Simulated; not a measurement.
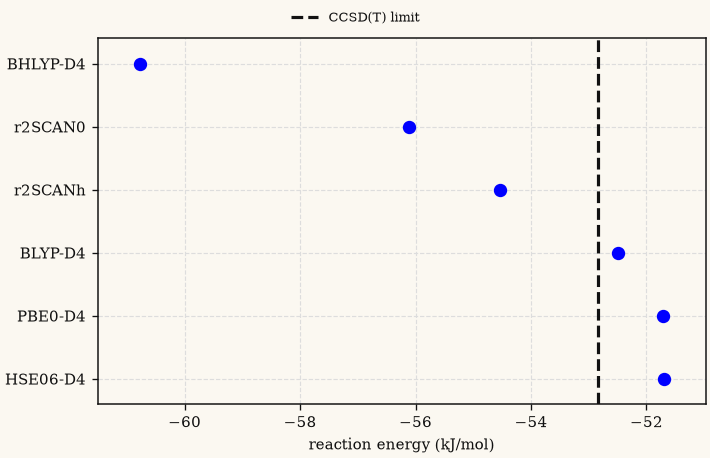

Electronic reaction energy of BClF₂ (FB(F)Cl) + H₂O (O) → BHOF₂ (OB(F)F) + HCl (Cl) (SMILES in brackets) at several levels (functionals in def2-TZVPP unless a basis is named), isolated molecules at PBE0-D4 triple-zeta geometries, minima by their frequencies, no zero-point or thermal terms. The line is frozen-core CCSD(T) at the basis limit (MP2 extrapolated from triple and quadruple zeta, plus CCSD(T) less MP2 in a smaller set). No dispersion term is added to r2SCAN0 and r2SCANh.

### Which level comes closest to the line (CCSD(T) limit), and which misses most?

Closest BLYP-D4 (−52.5 kJ/mol), against −52.8 kJ/mol; farthest BHLYP-D4 (−60.8 kJ/mol).

### Give the values.

```tsv
level	kJ/mol	less CCSD(T) limit
BHLYP-D4	−60.8	−7.9
r2SCAN0	−56.1	−3.3
r2SCANh	−54.5	−1.7
BLYP-D4	−52.5	0.3
PBE0-D4	−51.7	1.1
HSE06-D4	−51.7	1.1
CCSD(T) limit	−52.8	0.0
```
